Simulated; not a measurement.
# Dielectric response of LiF (110) films

Wanted: ε of rocksalt LiF (110) by finite fields on slabs, and the band edges against the vacuum where run.

Main program and level: unnamed code; plane-wave DFT, PBEsol, built-in PAW.

## Step 1: The structure

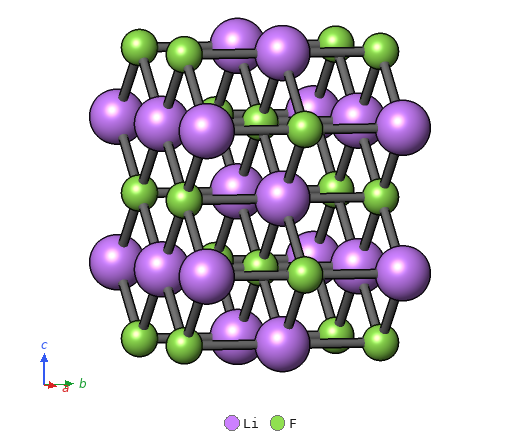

The starting structure, seen from the side, with the c axis up (lithium purple, fluorine green). 2×1×1 cells are drawn. Some periodic images of atoms are drawn too.

The cell holds 10 atoms: 5 Li and 5 F. Cell: a = 2.850 Å, b = 4.030 Å, c = 23.699 Å, α = 90.0°, β = 90.0°, γ = 90.0°. It derives from LiF (rocksalt LiF). Vacuum lies along c.

## Step 2: Relaxing the film, 10 atoms, units 5

The structure is relaxed first, because levels and dipoles at a surface follow the positions of the outer atoms.

input.yaml

```yaml
crystal:
  lattice:
    - [2.84964033, 0.0, 0.0]
    - [0.0, 4.03, 0.0]
    - [0.0, 0.0, 23.6992806564]
  atoms:
    - { symbol: Li, position: [0.5, 0.5, 0.3797583619] }
    - { symbol: F, position: [0.5, 0.0, 0.3797583619] }
    - { symbol: Li, position: [0.0, 0.0, 0.4398791809] }
    - { symbol: F, position: [0.0, 0.5, 0.4398791809] }
    - { symbol: Li, position: [0.5, 0.5, 0.5] }
    - { symbol: F, position: [0.5, 0.0, 0.5] }
    - { symbol: Li, position: [0.0, 0.0, 0.5601208191] }
    - { symbol: F, position: [0.0, 0.5, 0.5601208191] }
    - { symbol: Li, position: [0.5, 0.5, 0.6202416381] }
    - { symbol: F, position: [0.5, 0.0, 0.6202416381] }
kpoints:
  mp_grid: { grid: [10, 6, 1] }
hamiltonian:
  xc: pbesol
scf:
  occupations: { method: fixed }
  convergence: { dr2_threshold: 1.0e-09 }
efield:
  axis: 3
  dipole_correction: true
  ramp_position: 0.97
  ramp_width: 0.06
relax:
  f_tol: 0.003
  max_steps: 100
output:
  write_potential: true
  write_density: true
  volumetric_format: npy
```

Command:

```bash
$ dft run input.yaml --threads 4 --pin off --max-ram 6144MiB --backend cpu --events-out ev --progress --plain --runs-dir out
```

Numbers of over 12 decimals in the logs are rounded to 6 here.

The log of the run:

```text
Engine: dft, aarch64-unknown-linux-gnu
Pseudopotentials: kind: paw
Pseudopotential: Li, paw, valence charge 3, recommended cutoff 420 eV (normal), Li.paw
Pseudopotential: F, paw, valence charge 7, recommended cutoff 420 eV (normal), F.paw
Functional definition: PBEsol
  exchange = pbesol_x
  correlation = pbesol_c
Crystal: 10 atoms, lattice volume = 272.164 Å³
Basis set: ecut = 420 eV, 5335 PW (Γ), exchange–correlation on 40×54×320 points (8 copies of the dense FFT grid, shifted against one another)
Bands: 35, of which v1, the nominal top of the filled ones, is band 25 counted from 1 (24 counted from 0)
Symmetry: 4 space group operations
k-points: 24 of 60
Non-local potential: Li, projectors of the file, l = 0: 3, l = 1: 2, l = 2: 1
Non-local potential: F, projectors of the file, l = 0: 2, l = 1: 2, l = 2: 1
PAW form: soft (Blöchl's): semilocal exchange-correlation on the pseudo side does not see the compensation charge
PAW frozen core: F, regenerated for the run's functional, and the local potential with it (the file was generated under x = pbe(κ = 0.804, μ = 0.219515), c = pbe(β = 0.066725))
PAW one-centre angular grid: Li, 110 points (default); XC on 64 Gauss nodes
PAW one-centre angular grid: F, 110 points (default); XC on 64 Gauss nodes
Initial density: superposition of atomic densities (neutral atoms: chi_scale 0, normalization atom), corrected by the library's trained network
Initial wavefunctions: pseudopotential atomic-orbital guess
Functional: x = pbesol(κ = 0.804, μ = 0.123457), c = pbesol(β = 0.046)
SCF iter   1: F=—  HF=-5031.449466 eV  |F-HF|=—  |Δ(HF+E_count)|=         —  Δρ=7.45e-3  dr2=9.16e-2  ethr=1.77e-3  p=0.000 e·Å  D=1.53e-14 V/Å  ΔV_dip=-0.00 eV  dr2_dipole=3.81e-10  V_vac-E_F(+/−)=6.31/6.31 eV  ⟨swp⟩=5.2  Hψ=3193  notcnv=0  defer=178
efield: sawtooth ramp at fractional position 0.9700 (set: `efield.ramp_position`, or a place that a band, a saddle search or an elastic batch's reference lends), width 0.0600; the density the first Hamiltonian is built on has a dipole p = 0.000 e·Å; the dipole correction subtracts the counter field D = 1.53e-14 V/Å, which shifts the + side's vacuum level by -0.00 eV against the − side's; the planar-averaged density in the ramp window peaks in size at 7.4e-7 e/Å³
preconditioner: auto → Resta (q_TF=auto, 2.057 Å⁻¹)  ε∞=1.8  [insulator: Δε(μ)=5.388 eV  Ē_g=15.769 eV  n_scr=36 (ndim 8)  ℏωp=14.2 eV  f_vac=0.659  ε∞_Penn≈1.8  vacuum switching on, ρ_ref=1.8e-2 e/Å³]
SCF iter   2: F=—  HF=-5031.422766 eV  |F-HF|=—  |Δ(HF+E_count)|=   2.67e-2  Δρ=2.12e-3  dr2=5.58e-3  ethr=1.83e-4  p=0.000 e·Å  D=6.93e-6 V/Å  ΔV_dip=-0.00 eV  dr2_dipole=1.67e-10  V_vac-E_F(+/−)=6.56/6.56 eV  ⟨swp⟩=2.5  Hψ=1538  notcnv=0  defer=192
density mixer auto → msr1: gapped (density of states about μ 0.00 of a free-electron gas's, 36 screened modes)
SCF iter   3: F=—  HF=-5031.421010 eV  |F-HF|=—  |Δ(HF+E_count)|=   1.76e-3  Δρ=4.74e-4  dr2=4.43e-4  ethr=1.12e-5  p=0.000 e·Å  D=3.39e-6 V/Å  ΔV_dip=-0.00 eV  dr2_dipole=2.60e-11  V_vac-E_F(+/−)=6.48/6.48 eV  ⟨swp⟩=3.0  Hψ=1279  notcnv=0  defer=192
SCF iter   4: F=—  HF=-5031.421002 eV  |F-HF|=—  |Δ(HF+E_count)|=   8.03e-6  Δρ=2.67e-4  dr2=1.06e-4  ethr=8.85e-7  p=-0.000 e·Å  D=-1.60e-7 V/Å  ΔV_dip=0.00 eV  dr2_dipole=4.28e-14  V_vac-E_F(+/−)=6.48/6.48 eV  ⟨swp⟩=2.9  Hψ=1443  notcnv=0  defer=192
SCF iter   5: F=—  HF=-5031.420988 eV  |F-HF|=—  |Δ(HF+E_count)|=   1.46e-5  Δρ=6.84e-5  dr2=5.55e-6  ethr=2.12e-7  p=-0.000 e·Å  D=-2.57e-7 V/Å  ΔV_dip=0.00 eV  dr2_dipole=1.22e-13  V_vac-E_F(+/−)=6.47/6.47 eV  ⟨swp⟩=2.1  Hψ=1185  notcnv=0  defer=192
SCF iter   6: F=—  HF=-5031.420994 eV  |F-HF|=—  |Δ(HF+E_count)|=   6.36e-6  Δρ=4.43e-5  dr2=2.88e-6  ethr=1.11e-8  p=0.000 e·Å  D=3.74e-7 V/Å  ΔV_dip=-0.00 eV  dr2_dipole=4.14e-13  V_vac-E_F(+/−)=6.47/6.47 eV  ⟨swp⟩=2.1  Hψ=1277  notcnv=0  defer=192
SCF iter   7: F=—  HF=-5031.421008 eV  |F-HF|=—  |Δ(HF+E_count)|=   1.39e-5  Δρ=1.02e-5  dr2=1.52e-7  ethr=5.76e-9  p=0.000 e·Å  D=2.65e-8 V/Å  ΔV_dip=-0.00 eV  dr2_dipole=1.89e-14  V_vac-E_F(+/−)=6.47/6.47 eV  ⟨swp⟩=2.0  Hψ=1191  notcnv=0  defer=189
SCF iter   8: F=—  HF=-5031.421008 eV  |F-HF|=—  |Δ(HF+E_count)|=   4.56e-8  Δρ=1.94e-6  dr2=5.59e-9  ethr=3.04e-10  p=-0.000 e·Å  D=-5.31e-8 V/Å  ΔV_dip=0.00 eV  dr2_dipole=5.02e-15  V_vac-E_F(+/−)=6.47/6.47 eV  ⟨swp⟩=2.0  Hψ=1192  notcnv=0  defer=189
SCF iter   9: F=-5031.421008 eV  HF=-5031.421008 eV  |F-HF|=3.40e-10  |Δ(HF+E_count)|=   1.80e-9  Δρ=5.10e-7  dr2=3.47e-10  ethr=2.00e-12  p=-0.000 e·Å  D=-8.73e-8 V/Å  ΔV_dip=0.00 eV  dr2_dipole=2.66e-14  V_vac-E_F(+/−)=6.47/6.47 eV  ⟨swp⟩=7.2  Hψ=4072  notcnv=0
SCF 1 converged in 9 iterations: F = -5031.421008 eV  dr2 = 3.47e-10
  greatest PAW one-centre occupation: 1.000 electrons in one spin orbital (limit 2), on the Li atom at site 6 (counted from 0), in its partial waves of l = 0
relax step   1: F+E_penalty+E_count = -5031.42100780 eV  Δ(F+E_penalty+E_count) = +0.000e0 eV  max|allowed force component| = 7.059e-1 eV/Å  Δτ_max = 0.0000 Å  (9 SCF iters, accepted)
Initial density: handed on by an earlier stage of this run
Initial wavefunctions: those handed on with the density
iter 1 solved again at ethr=1.26e-5 eV; its pass at ethr=3.10e-3 eV (dr2=6.28e-3 eV) is discarded
SCF iter   1: F=—  HF=-5031.501412 eV  |F-HF|=—  |Δ(HF+E_count)|=         —  Δρ=1.11e-3  dr2=6.39e-3  ethr=1.26e-5  p=-0.000 e·Å  D=-8.73e-8 V/Å  ΔV_dip=0.00 eV  dr2_dipole=1.13e-14  V_vac-E_F(+/−)=6.52/6.52 eV  ⟨swp⟩=2.2  Hψ=3181  notcnv=0  defer=192
efield: sawtooth ramp at fractional position 0.9700 (set: `efield.ramp_position`, or a place that a band, a saddle search or an elastic batch's reference lends), width 0.0600; the density the first Hamiltonian is built on has a dipole p = -0.000 e·Å; the dipole correction subtracts the counter field D = -8.73e-8 V/Å, which shifts the + side's vacuum level by +0.00 eV against the − side's; the planar-averaged density in the ramp window peaks in size at 3.4e-7 e/Å³
preconditioner: auto → Resta (q_TF=auto, 2.057 Å⁻¹)  ε∞=1.8  [insulator: Δε(μ)=6.025 eV  Ē_g=16.178 eV  n_scr=36 (ndim 8)  ℏωp=14.2 eV  f_vac=0.662  ε∞_Penn≈1.8  vacuum switching on, ρ_ref=1.9e-2 e/Å³]
SCF iter   2: F=—  HF=-5031.503908 eV  |F-HF|=—  |Δ(HF+E_count)|=   2.50e-3  Δρ=6.20e-4  dr2=1.76e-3  ethr=1.26e-5  p=-0.000 e·Å  D=-5.03e-8 V/Å  ΔV_dip=0.00 eV  dr2_dipole=1.10e-17  V_vac-E_F(+/−)=6.66/6.66 eV  ⟨swp⟩=3.4  Hψ=1062  notcnv=0  defer=192  κ⁻¹=1.0e0(r=1)
[...]
SCF iter   8: F=—  HF=-5031.582814 eV  |F-HF|=—  |Δ(HF+E_count)|=   6.34e-8  Δρ=1.26e-6  dr2=2.07e-9  ethr=7.85e-11  p=-0.000 e·Å  D=-1.57e-7 V/Å  ΔV_dip=0.00 eV  dr2_dipole=1.84e-15  V_vac-E_F(+/−)=7.17/7.17 eV  ⟨swp⟩=2.0  Hψ=1166  notcnv=0  defer=191  κ⁻¹=2.1e-7(r=7)
SCF iter   9: F=-5031.582814 eV  HF=-5031.582814 eV  |F-HF|=4.78e-10  |Δ(HF+E_count)|=   4.84e-9  Δρ=5.27e-7  dr2=3.72e-10  ethr=2.00e-12  p=-0.000 e·Å  D=-1.39e-7 V/Å  ΔV_dip=0.00 eV  dr2_dipole=2.69e-14  V_vac-E_F(+/−)=7.17/7.17 eV  ⟨swp⟩=7.8  Hψ=4144  notcnv=0
SCF 3 converged in 9 iterations: F = -5031.582814 eV  dr2 = 3.72e-10
relax step   3: F+E_penalty+E_count = -5031.58281421 eV  Δ(F+E_penalty+E_count) = -7.695e-2 eV  max|allowed force component| = 6.716e-2 eV/Å  Δτ_max = 0.1258 Å  (9 SCF iters, accepted)
[...]
relax step   4: F+E_penalty+E_count = -5031.58543540 eV  Δ(F+E_penalty+E_count) = -2.621e-3 eV  max|allowed force component| = 1.312e-2 eV/Å  Δτ_max = 0.0237 Å  (8 SCF iters, accepted)
SCF iter   1: F=—  HF=-5031.585488 eV  |F-HF|=—  |Δ(HF+E_count)|=         —  Δρ=1.19e-4  dr2=9.56e-5  ethr=5.82e-7  p=0.000 e·Å  D=9.78e-8 V/Å  ΔV_dip=-0.00 eV  dr2_dipole=6.75e-14  V_vac-E_F(+/−)=7.16/7.16 eV  ⟨swp⟩=2.0  Hψ=1687  notcnv=0  defer=190
efield: sawtooth ramp at fractional position 0.9700 (set: `efield.ramp_position`, or a place that a band, a saddle search or an elastic batch's reference lends), width 0.0600; the density the first Hamiltonian is built on has a dipole p = 0.000 e·Å; the dipole correction subtracts the counter field D = 9.78e-8 V/Å, which shifts the + side's vacuum level by -0.00 eV against the − side's; the planar-averaged density in the ramp window peaks in size at 2.2e-6 e/Å³
preconditioner: auto → Resta (q_TF=auto, 2.057 Å⁻¹)  ε∞=1.7  [insulator: Δε(μ)=6.197 eV  Ē_g=16.467 eV  n_scr=36 (ndim 8)  ℏωp=14.2 eV  f_vac=0.667  ε∞_Penn≈1.7  vacuum switching on, ρ_ref=2.0e-2 e/Å³]
SCF iter   2: F=—  HF=-5031.585458 eV  |F-HF|=—  |Δ(HF+E_count)|=   3.05e-5  Δρ=4.55e-5  dr2=1.25e-5  ethr=1.91e-7  p=0.000 e·Å  D=9.91e-9 V/Å  ΔV_dip=-0.00 eV  dr2_dipole=2.48e-14  V_vac-E_F(+/−)=7.15/7.15 eV  ⟨swp⟩=2.0  Hψ=1179  notcnv=0  defer=128  κ⁻¹=1.0e0(r=1)
density mixer auto → broyden: gapped, where msr1 would fit the directions that read negative (density of states about μ 0.00 of a free-electron gas's, 36 screened modes)
SCF iter   3: F=—  HF=-5031.585454 eV  |F-HF|=—  |Δ(HF+E_count)|=   4.23e-6  Δρ=1.16e-5  dr2=1.95e-7  ethr=2.49e-8  p=-0.000 e·Å  D=-7.42e-8 V/Å  ΔV_dip=0.00 eV  dr2_dipole=1.38e-14  V_vac-E_F(+/−)=7.15/7.15 eV  ⟨swp⟩=2.0  Hψ=1114  notcnv=0  defer=98  κ⁻¹=1.9e-2(r=2)
SCF iter   4: F=—  HF=-5031.585469 eV  |F-HF|=—  |Δ(HF+E_count)|=   1.54e-5  Δρ=5.47e-6  dr2=4.16e-8  ethr=3.91e-10  p=-0.000 e·Å  D=-1.09e-7 V/Å  ΔV_dip=0.00 eV  dr2_dipole=2.81e-15  V_vac-E_F(+/−)=7.15/7.15 eV  ⟨swp⟩=2.0  Hψ=1125  notcnv=0  defer=91  κ⁻¹=9.9e-4(r=3)
SCF iter   5: F=—  HF=-5031.585469 eV  |F-HF|=—  |Δ(HF+E_count)|=   3.35e-8  Δρ=1.13e-6  dr2=1.21e-9  ethr=8.31e-11  p=-0.000 e·Å  D=-8.27e-8 V/Å  ΔV_dip=0.00 eV  dr2_dipole=1.11e-15  V_vac-E_F(+/−)=7.15/7.15 eV  ⟨swp⟩=2.2  Hψ=1128  notcnv=0  defer=94  κ⁻¹=5.4e-5(r=4)
SCF iter   6: F=-5031.585469 eV  HF=-5031.585469 eV  |F-HF|=2.61e-10  |Δ(HF+E_count)|=  7.00e-11  Δρ=5.40e-7  dr2=2.27e-10  ethr=2.00e-12  p=-0.000 e·Å  D=-9.27e-8 V/Å  ΔV_dip=0.00 eV  dr2_dipole=1.86e-14  V_vac-E_F(+/−)=7.15/7.15 eV  ⟨swp⟩=7.0  Hψ=3953  notcnv=0
SCF 5 converged in 6 iterations: F = -5031.585469 eV  dr2 = 2.27e-10
relax step   5: F+E_penalty+E_count = -5031.58546897 eV  Δ(F+E_penalty+E_count) = -3.356e-5 eV  max|allowed force component| = 2.017e-3 eV/Å  Δτ_max = 0.0030 Å  (6 SCF iters, accepted)
NSCF: frozen V_eff on 24 k-points
the band table was solved once a step of the walk had ended and its energy, with any forces and stress, was formed, with the checks that follow a solve (5619 applications of the Hamiltonian). They found nothing against the state; the energy, forces and stress were not computed again (output.eigenvalues in the input reference)
WARN: The output density's exchange-correlation potential varies sharply where the density is thin. Do not read a vacuum level from v_tot or v_xc, or from such a field of the output density. On a cell that repeats whose density bears no net charge and no dipole along the vacuum's axis use v_es (v_loc + v_h of the components); under efield.dipole_correction with no amplitude use v_es + v_field, which holds any externa [...]
SCF converged after 6 iterations
Stability not checked: this state was not tested for a lower state beside it, because the mixer in use, unlike msr1, does not test its closes by its own steps (another_mixer; see scf.mixing.algorithm and scf.lower_state_search)
Free energy (F): -5031.585469 eV
Harris-Foulkes:  -5031.585469 eV  (|F-HF|=2.61e-10)
Internal energy: -5031.585469 eV  (E = F + TS)
E sigma→0 (E₀):  -5031.585469 eV
Fermi energy:    -4.511109 eV
Dipole field:    D = 0.000000 V/Å  (p = 0.000000 e·Å, saw-weighted, corrected)
Work function:   Φ+ = 7.1478 eV   Φ− = 7.1478 eV
Levels:          The Fermi level and band energies are counted from a zero that moves with the ramp; work functions are not
--- Per-component energies (eV) ---
  E_band       = -884.303820
  E_kinetic    = 1147.553403
  E_local      = -42415.260661  (includes V_loc(G=0)·N_el)
  E_nonlocal   = 203.965298
  E_hartree    = 20574.857466
  E_xc         = -450.655681
  E_vxc        = -581.715401  (∫ρ·V_xc dr)
  E_paw        = -1067.114584  (= ΣΔE_a)
  E_vpaw       = -388.572063  (= ΣTr[D̂ρ^β])
  E_aug_tail   = 0.010449  (compensation charges beyond the density's cutoff)
  E_efield     = 0.000000  (sawtooth field / dipole correction)
  E_vefield    = -0.000000  (∫n·V_field dr)
  E_ewald      = 16974.846628
  E_core_change = 0.212213  (= ΣΔE_core)
  E_smearing   = -0.000000  (= −TS)
  E_closure    = -0.000000  (closes the sum)
  Σ components = -5031.585469   (vs F -5031.585469, Δ=0.00e0)
--- Forces (eV/Å), atoms counted from 1 ---
  atom   1  Li     0.00000000     0.00000000     0.00133283
  atom   2  F      0.00000000     0.00000000    -0.00181055
  atom   3  Li     0.00000000     0.00000000     0.00182605
  atom   4  F      0.00000000     0.00000000    -0.00201740
  atom   5  Li     0.00000000     0.00000000     0.00000049
  atom   6  F      0.00000000     0.00000000    -0.00000083
  atom   7  Li     0.00000000     0.00000000    -0.00182535
  atom   8  F      0.00000000     0.00000000     0.00201655
  atom   9  Li     0.00000000     0.00000000    -0.00133239
  atom  10  F      0.00000000     0.00000000     0.00181059
  max |Σ_I F_I| component: 4.73e-9 eV/Å
--- Band table (eV; the first three rows and the last of 24) ---
  k-point 0: bands = [... 21 lower, -5.1404, -5.0327, -4.5112, -4.5111, 1.6744, 1.7249, 2.7654, 3.3201, ... 6 higher]
  k-point 1: bands = [... 21 lower, -5.1664, -5.0256, -4.5233, -4.5187, 1.9181, 1.9549, 3.0220, 3.5673, ... 6 higher]
  k-point 2: bands = [... 21 lower, -5.1706, -5.0331, -4.5488, -4.5317, 2.6024, 2.6205, 3.7816, 4.2892, ... 6 higher]
  k-point 23: bands = [... 21 lower, -5.3119, -5.3084, -5.2816, -4.7894, 4.7499, 5.3570, 6.3034, 7.5766, ... 6 higher]
--- Relaxed structure (5 steps of the walk, 5 accepted, 0 SCFs on fresh bases) ---
  F+E_penalty+E_count = -5031.58546897 eV   max|allowed force component| = 2.017e-3 eV/Å
  atoms:
    - { symbol: Li, position: [0.5, 0.500000, 0.387555] }
    - { symbol: F, position: [0.5, 0.0, 0.382515] }
    - { symbol: Li, position: [0.0, 0.0, 0.436979] }
    - { symbol: F, position: [0.0, 0.500000, 0.439329] }
    - { symbol: Li, position: [0.5, 0.500000, 0.500000] }
    - { symbol: F, position: [0.5, 0.0, 0.500000] }
    - { symbol: Li, position: [0.0, 0.0, 0.563021] }
    - { symbol: F, position: [0.0, 0.500000, 0.560671] }
    - { symbol: Li, position: [0.5, 0.500000, 0.612445] }
    - { symbol: F, position: [0.5, 0.0, 0.617485] }
```

Elapsed: 18 s, on 4 threads of Arm Neoverse V2, shared host; peak memory 0.58 GiB; 70 s of CPU time.

Relaxation path:

| step | energy less that of the first step (eV) | largest force component (eV/Å) |
| --- | --- | --- |
| 1 | 0.0000 | 0.7059 |
| 2 | -0.0849 | 0.3774 |
| 3 | -0.1618 | 0.0672 |
| 4 | -0.1644 | 0.0131 |
| 5 | -0.1645 | 0.0020 |

The run keeps the 4 symmetry operations that it works with, so distortions that break them were not tested.

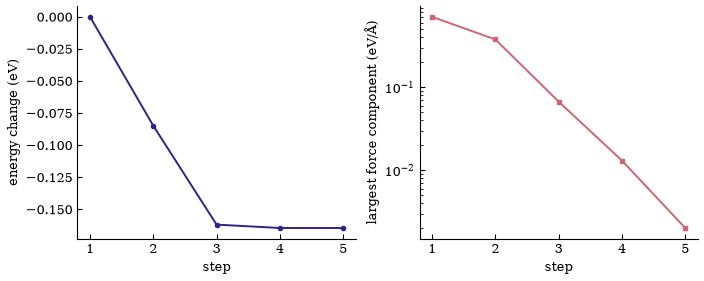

Energy and largest force along the relaxation.

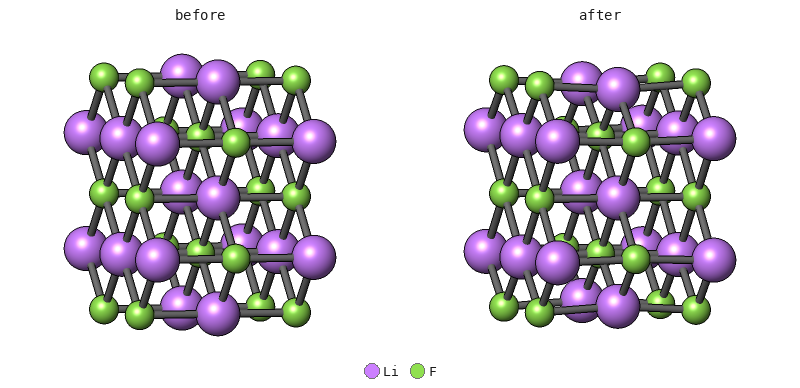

Before and after, at one scale.

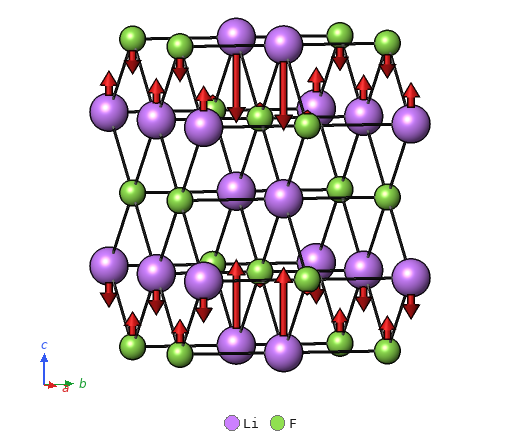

Displacements in the relaxation, exaggerated; the longest in the cell stands for 0.18 Å. 2×1×1 cells are drawn. Some periodic images of atoms are drawn too.

The atoms that moved most (Å):

| atom | dx | dy | dz | length |
| --- | --- | --- | --- | --- |
| Li9 | 0.000 | 0.000 | -0.185 | 0.185 |
| Li1 | 0.000 | 0.000 | 0.185 | 0.185 |
| Li7 | 0.000 | 0.000 | 0.069 | 0.069 |
| Li3 | 0.000 | 0.000 | -0.069 | 0.069 |
| F10 | 0.000 | 0.000 | -0.065 | 0.065 |
| F2 | 0.000 | 0.000 | 0.065 | 0.065 |
| F8 | 0.000 | 0.000 | 0.013 | 0.013 |
| F4 | 0.000 | 0.000 | -0.013 | 0.013 |

This step gave:

| Property | Result |
| --- | --- |
| gap on the k-mesh | 6.186 eV |
| dipole along the normal | 9.73e-8 e·Å |
| ionisation energy, upper face | 7.148 eV |
| electron affinity, upper face | 0.9623 eV |

Running mean over 1.425 Å of the planar mean; the ramp of the sawtooth is left out. The electron's electrostatic potential energy less the highest filled level by z:

| z (Å) | electron's electrostatic potential energy less the highest filled level (eV) |
| --- | --- |
| 4 | 7.15 |
| 6 | 7.15 |
| 8 | 5.98 |
| 10 | -0.748 |
| 12 | 0.241 |
| 14 | -0.844 |
| 16 | 6.80 |
| 18 | 7.15 |
| 20 | 7.15 |

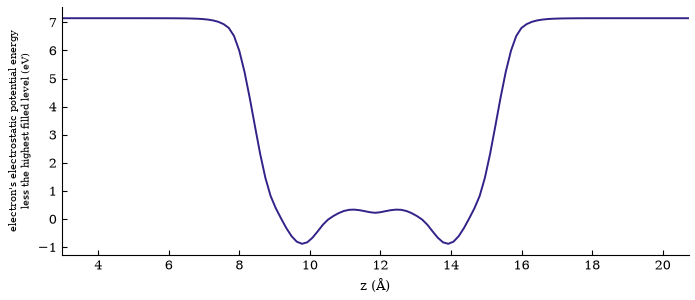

Electron's electrostatic potential energy less the highest filled level against z.

The relaxation took 5 steps and lowered the energy by 0.16 eV; the largest force on the free atoms ends at 0.0020 eV/Å.

The gap is 6.19 eV, with the valence edge 7.15 eV and the conduction edge 0.96 eV under the upper vacuum level.

[end of part 1 of 5]

[Logs are printed without paths, hosts, clocks, repeated set-up lines and the standing remarks that a program may print on its own settings, such as how far it seeks lower states.]

[Hosts, paths, dates, database ids (printed as entryN), source tags and the programs' standing remarks are cut or masked in the printed files.]

[Maps of the electrostatic potential energy from the program leave out the sawtooth potential of an applied field or a dipole correction, so their vacuum need not be flat; planar profiles and work functions include it.]
